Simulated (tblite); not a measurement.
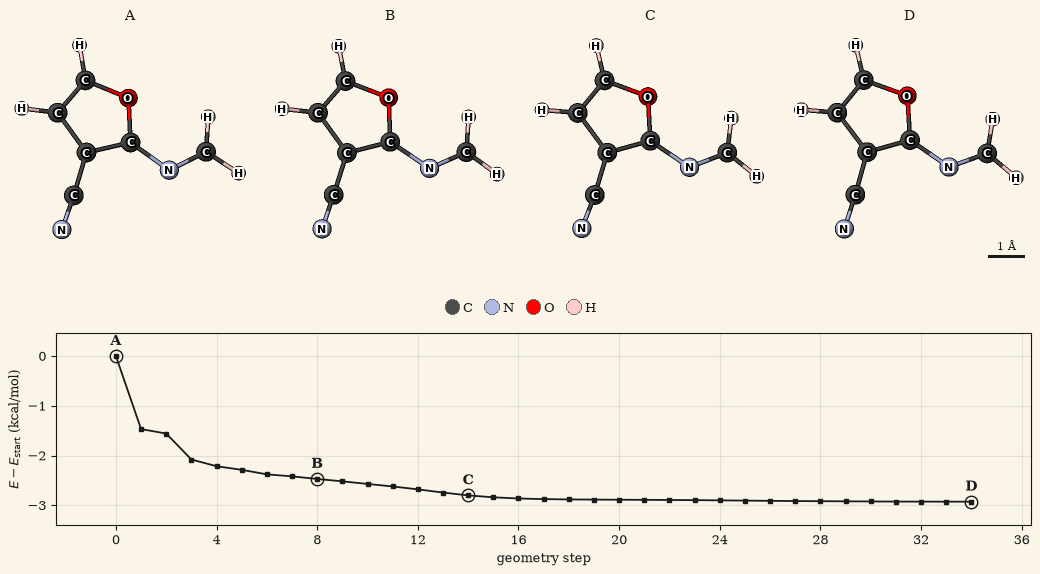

Frames of a relaxation of C$_{6}$H$_{4}$N$_{2}$O, marked on the history of the run. Style: ball-and-stick. Shown at a tilt.

All numbers below come from GFN2-xTB geometry optimisation, gas phase in tblite. 

Question: What happens along the run?

Answer: An H atom moves most after the best rigid fit: 0.17 Å. By element the largest moves are H 0.17 Å, N 0.09 Å, C 0.08 Å, O 0.07 Å. Near-neighbour distances that change, for instance: C–H 1.109 → 1.079 Å, C–N 1.293 → 1.266 Å, C–C 1.428 → 1.402 Å, C–C 1.372 → 1.360 Å. Among the angles between lasting bonds that change: C–N–C 116.2° → 123.2°, H–C–H 115.3° → 118.0°, N–C–C 129.1° → 126.8°. After 34 geometry steps the energy has fallen by 2.93 kcal/mol. Cost: 0.39 s on 1 thread of Intel(R) Xeon(R) Processor @ 2.70GHz (shared host). From step 0 to 8: an H atom moves most (0.06 Å), energy −2.47 kcal/mol. From step 8 to 14: an H atom moves most (0.09 Å), energy −0.33 kcal/mol. From step 14 to 34: an N atom moves most (0.08 Å), energy −0.13 kcal/mol.

| step | E − E(0), kcal/mol |
| --- | --- |
| 0 | 0.00 |
| 1 | -1.47 |
| 2 | -1.56 |
| 3 | -2.08 |
| 4 | -2.21 |
| 5 | -2.29 |
| 6 | -2.38 |
| 7 | -2.42 |
| 8 | -2.47 |
| 9 | -2.52 |
| 10 | -2.57 |
| 11 | -2.62 |
| 13 | -2.74 |
| 14 | -2.80 |
| 15 | -2.84 |
| 16 | -2.86 |
| 18 | -2.88 |
| 19 | -2.89 |
| 20 | -2.89 |
| 21 | -2.89 |
| 23 | -2.90 |
| 24 | -2.90 |
| 25 | -2.91 |
| 26 | -2.91 |
| 28 | -2.92 |
| 29 | -2.92 |
| 30 | -2.92 |
| 31 | -2.93 |
| 33 | -2.93 |
| 34 | -2.93 |
